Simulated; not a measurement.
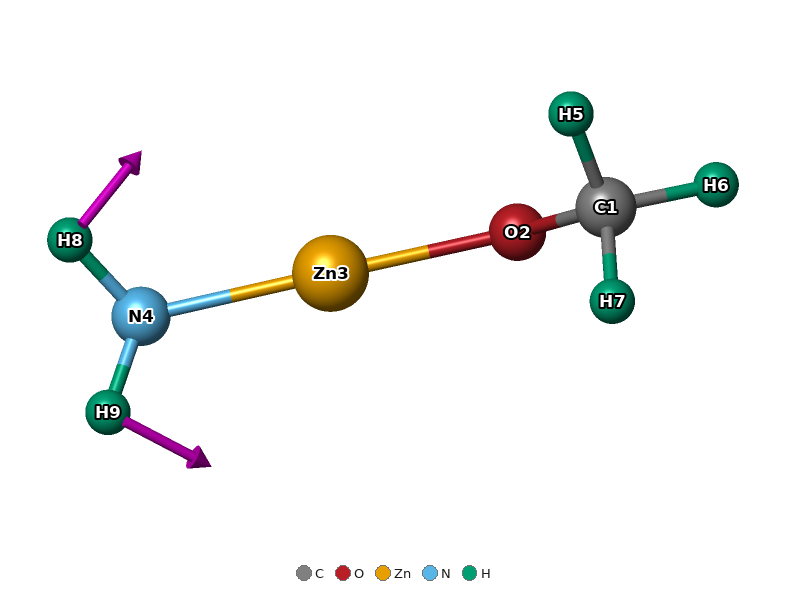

The arrows show one normal mode. Harmonic vibrations computed with RKS PBE0-D4/def2-TZVP at a stationary point of the same level.

Describe the motion.

Answer. Mostly H–N–H bending.

At what wavenumber does it lie?

Answer. 1565 cm⁻¹; it is mode 16 of 21 counted from the lowest.

Time and hardware: the PBE0-D4/def2-TZVP vibrational analysis behind this (9 atoms in its input) took 45 s on 4 threads of AMD EPYC 9R45. The host was shared, and the program was a development build.
